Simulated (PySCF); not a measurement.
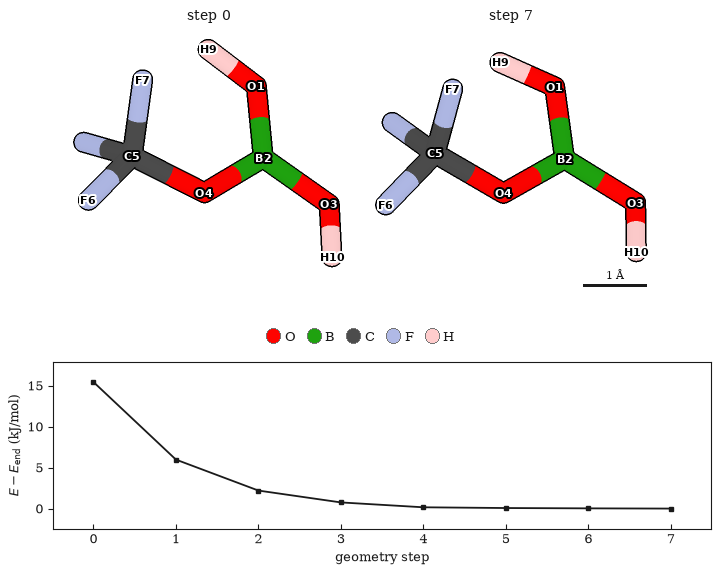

First and last geometry of a relaxation of CH₂BF₃O₃, with the history of the run. A stick model, seen at a tilt.

The start comes from GFN2-xTB. Its atoms were then displaced at random by about 0.01 Å.

The calculation used PBE0-D3(BJ)/def2-SVP geometry optimisation, gas phase in PySCF 2.14.0, density-fitted response routines. 

**What do the curves and the structures tell?**

It converged. The largest moves after the best rigid fit, 0.34 Å, are those of F and H atoms. By element the largest moves are F 0.34 Å, H 0.34 Å, O 0.11 Å, C 0.06 Å, B 0.03 Å. Some distances before and after: B–O 1.300 → 1.345 Å, H–O 0.986 → 0.962 Å, C–F 1.357 → 1.334 Å, C–O 1.337 → 1.330 Å. Among the angles between lasting bonds that change: B–O–H 121.1° → 115.3°, B–O–H 117.0° → 112.5°, F–C–F 106.2° → 108.5°. The energy falls by 15.4 kJ/mol in 7 geometry steps. Cost: 42 s on 1 thread of Arm Neoverse V2, with other jobs on the host.

```
step  E − E(0), kJ/mol
   0              0.00
   1             -9.46
   2            -13.24
   3            -14.69
   4            -15.28
   5            -15.37
   6            -15.41
   7            -15.44
```
